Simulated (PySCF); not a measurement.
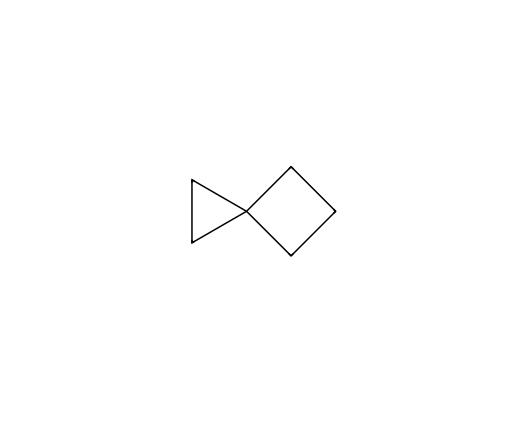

A structural formula.

**Transcribe the drawing into SMILES.**

C1CC2(C1)CC2

**Give the formula, hydrogens included.**

C6H10.

**An optimisation with PBE0-D3(BJ)/def2-SVP gave a structure of which point group?**

Cs.

More results for the same structure follow; atom numbers are the same in all pictures, views and colours differ. Computed geometry: PBE0-D3(BJ)/def2-SVP optimisation. No frequency run is at hand to confirm it as a minimum.

## Geometry

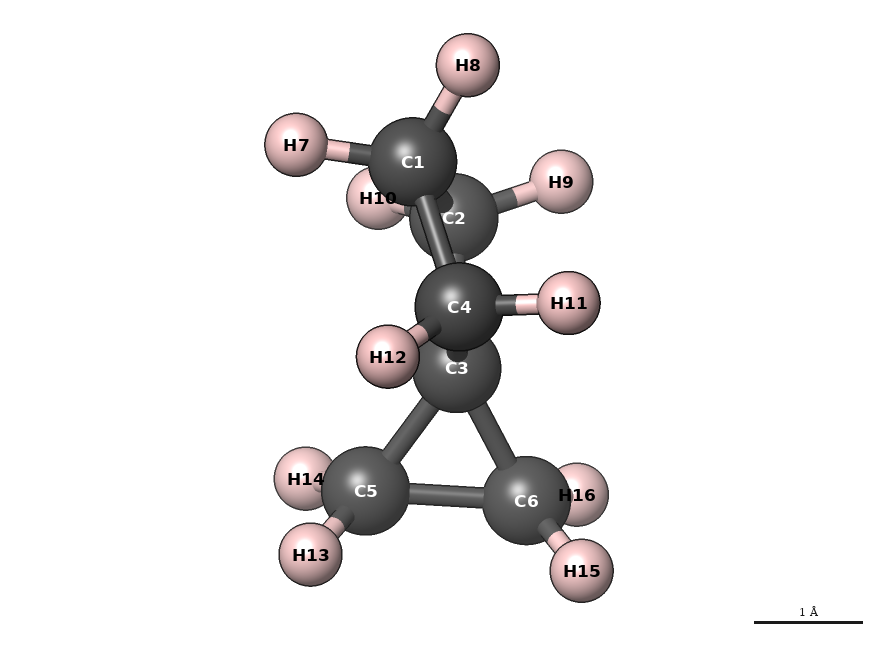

Atoms carry their numbers in the input. No frequency run is at hand to confirm it as a minimum.

Estimate the angles C1–C2–C3, C1–C2–H9, C2–C1–H7, C2–C1–H8, C2–C3–C4, C2–C3–C5, C2–C3–C6, C3–C2–H9, C3–C2–H10, C3–C6–C5, C5–C3–C6, C6–C5–H13.

| angle | degrees |
| --- | --- |
| C1–C2–C3 | 87.9 |
| C1–C2–H9 | 112.3 |
| C2–C1–H7 | 111.8 |
| C2–C1–H8 | 117.3 |
| C2–C3–C4 | 90.7 |
| C2–C3–C5 | 125.2 |
| C2–C3–C6 | 129.1 |
| C3–C2–H9 | 112.0 |
| C3–C2–H10 | 117.2 |
| C3–C6–C5 | 59.9 |
| C5–C3–C6 | 60.5 |
| C6–C5–H13 | 118.1 |

## NMR shielding

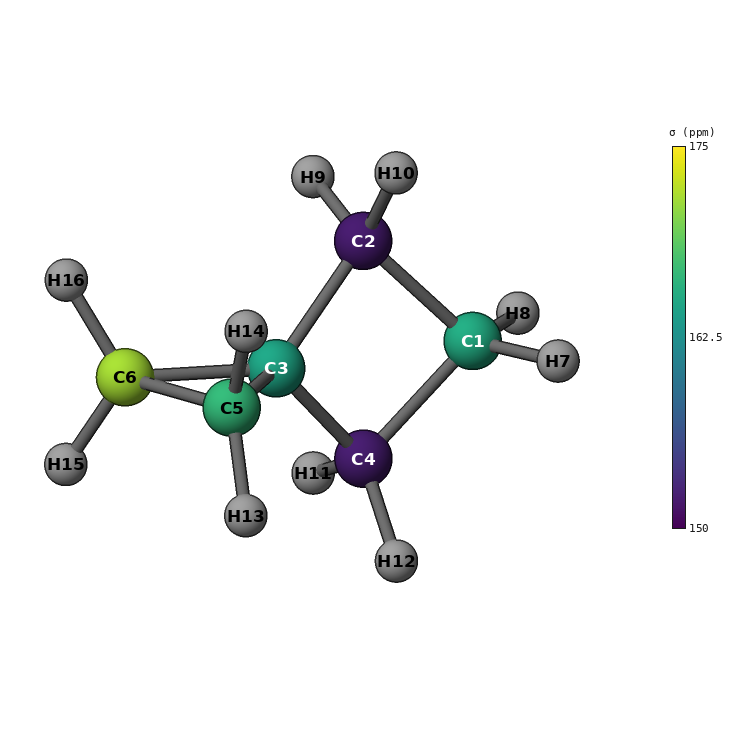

Atoms are coloured by their isotropic NMR shieldings (C only, the others grey). No frequency run is at hand to confirm it as a minimum. Method: GIAO OPBE/pcSseg-1 NMR shielding, non-relativistic, gas phase (PySCF 2.14.0).

Give the isotropic NMR shieldings of the C atoms atom by atom.

| atom | σ (ppm) |
| --- | --- |
| C1 | 165.3 |
| C2 | 152.0 |
| C3 | 164.7 |
| C4 | 152.1 |
| C5 | 166.7 |
| C6 | 171.6 |

## Levels of theory compared

No frequency run is at hand to confirm it as a minimum. Program: PySCF 2.14.0.

At this fixed geometry, give dipole (D), HOMO energy (eV), HOMO–LUMO gap (eV) at these levels: BLYP/pcSseg-1; BP86/pcSseg-1; LDA/pcSseg-1; OPBE/pcSseg-1; PBE/pcSseg-1.

```tsv
level	dipole (D)	HOMO energy (eV)	HOMO–LUMO gap (eV)
BLYP/pcSseg-1	0.15	−6.20	7.01
BP86/pcSseg-1	0.15	−6.40	7.31
LDA/pcSseg-1	0.16	−6.40	7.03
OPBE/pcSseg-1	0.15	−6.28	7.32
PBE/pcSseg-1	0.15	−6.31	7.12
```

## Ring current

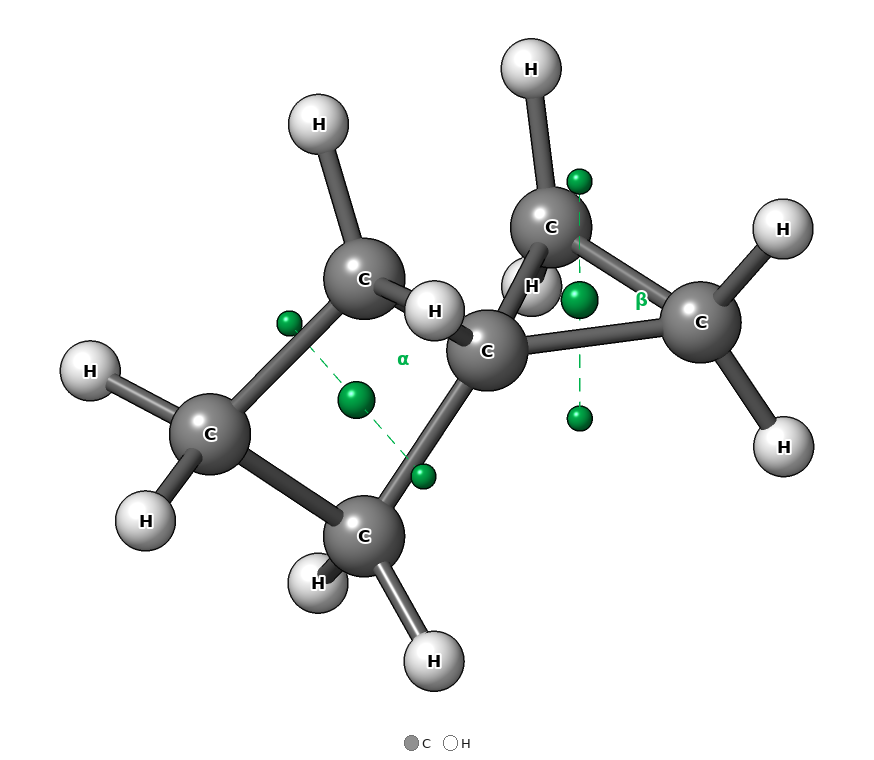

The small points mark where nucleus-independent chemical shifts (NICS) were computed: at the centre of each lettered ring and 1 Å above and below it. No frequency run is at hand to confirm it as a minimum. Level of theory: GIAO LDA/pcSseg-1 NMR shielding, non-relativistic, gas phase (PySCF 2.14.0).

Give NICS(0), NICS(1) and the out-of-plane component NICS(1)zz for each ring (means of the two sides).

```
ring  members  NICS(0)  NICS(1)  NICS(1)zz
   α       C4     −0.3      0.0        3.6
   β       C3    −43.1     −8.4      −20.4
```

Values in ppm.

Wall-clock times with 16 atoms in the input: LDA/pcSseg-1 NMR shielding, 17 s; PBE/pcSseg-1 NMR shielding, 21 s; BP86/pcSseg-1 NMR shielding, 23 s; BLYP/pcSseg-1 NMR shielding, 23 s; OPBE/pcSseg-1 NMR shielding, 24 s; PBE0-D3(BJ)/def2-SVP geometry optimisation, 46 s. They ran on one thread of Arm Neoverse V1. Each time covers all that its run computed. The hosts were shared with other jobs.
